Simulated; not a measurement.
# C₂H₇N: what the fields show

Input

```
crystal:
  periodic: [false, false, false]
  atoms:
    - symbol: C
      position_ang: [-0.786000, 0.493000, -0.521100]
    - symbol: C
      position_ang: [0.079100, -0.652700, -0.018000]
    - symbol: "N"
      position_ang: [1.196800, -0.274900, 0.831400]
    - symbol: H
      position_ang: [-1.603400, 0.130900, -1.151600]
    - symbol: H
      position_ang: [-0.194800, 1.198600, -1.112400]
    - symbol: H
      position_ang: [-1.227000, 1.045500, 0.313900]
    - symbol: H
      position_ang: [0.480900, -1.211500, -0.869300]
    - symbol: H
      position_ang: [-0.539300, -1.362800, 0.540400]
    - symbol: H
      position_ang: [0.864200, 0.221000, 1.650200]
    - symbol: H
      position_ang: [1.812700, 0.361800, 0.339500]
basis:
  gaussian: {orbitals: def2-SVP}
accuracy: high
output: {forces: true, orbitals: {seedname: orbitals}}
hamiltonian: {xc: hf}
```

Launched as:

```sh
dft run molecule.yaml --threads 1 --pin off --max-ram 2610MiB --events-out events.jsonl --progress --plain --runs-dir runs
```

Geometry: PBE0-D4/def2-TZVP.

Method: isolated molecule in a Gaussian basis; Hartree-Fock.

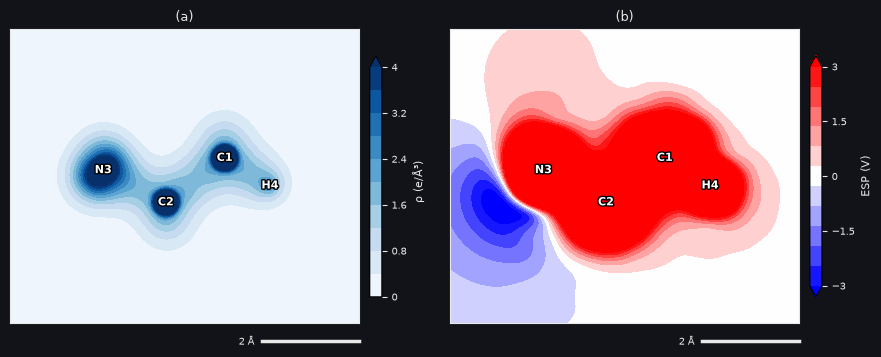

Figure 1. (a) electron density; (b) electrostatic potential on the plane of atoms C2, C1 and H4.

Question: What do the fields say about this system?

Answer: Atoms in the plane: C, N and H. C–N (1.45 Å): the density is about 2 e/Å³ at the midpoint. C–C (1.52 Å): ρ is about 1.7 e/Å³ halfway. C–H (1.09 Å): the density is about 1.9 e/Å³ at the midpoint. In this plane, outside the dense part of the molecule, the potential is most negative (−3.5 V) near N3.

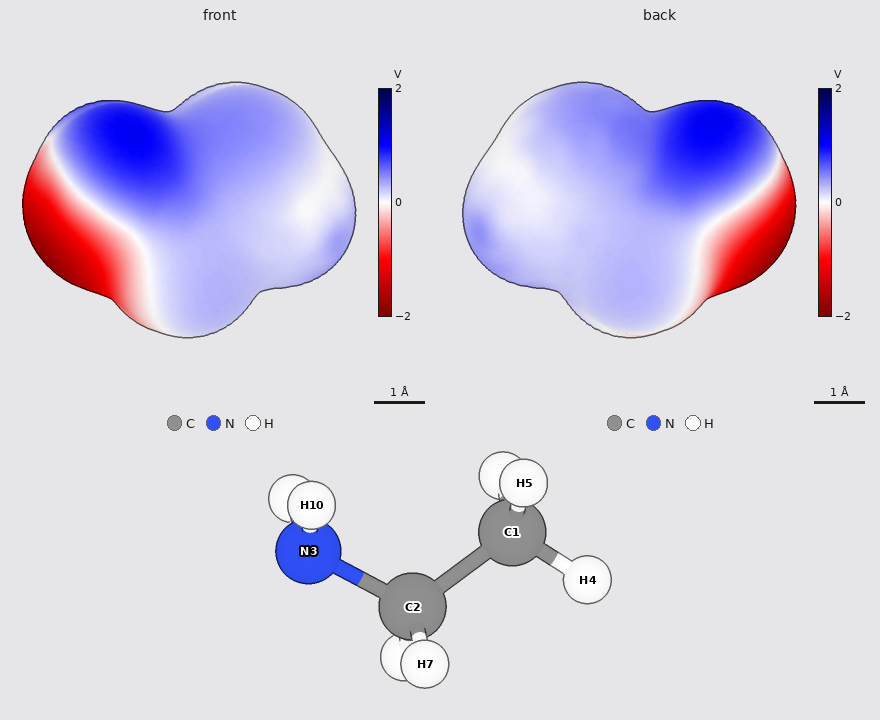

Figure 2. The electrostatic potential painted on the density surface at 0.001 e/bohr³, seen from the front and from behind; red is negative and blue positive. The bare structure is drawn below in the same view.

Question: Which sites attract a positive test charge, and which a negative one?

Answer: A positive charge is drawn to the negative regions and a negative charge to the positive ones. The most negative region (about −1.8 V) lies over N3, the most positive (about +1.0 V) over H9 and H10. N3 is a likely acceptor of a hydrogen bond.

Question: How polar is the molecule by this calculation?

Answer: Its dipole moment is 1.41 D.

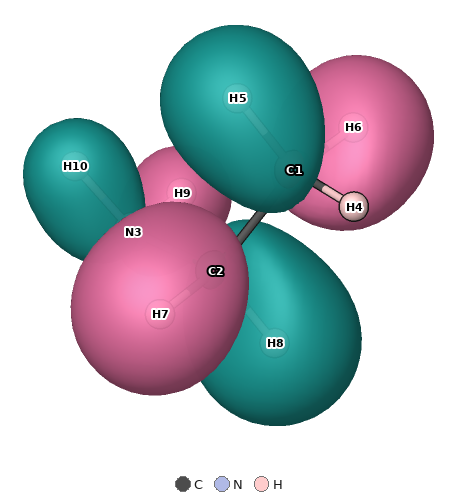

Figure 3. The HOMO−1 at ±0.1 Å⁻³ᐟ² (teal and pink are the two phases), seen at an oblique angle.

Question: Describe this orbital and give its energy.

Answer: Its weight (Hirshfeld) is mainly on C2 (about 25 %), C1 (about 15 %), H7 (about 15 %), H8 (about 15 %), H6 (about 10 %) and H5 (about 10 %). Its energy is −13.08 eV.

The run behind this (10 atoms in its input) took 1.9 s of wall time on one thread of Intel Xeon 6975P-C (Granite Rapids). The host was shared, and the program was a development build.
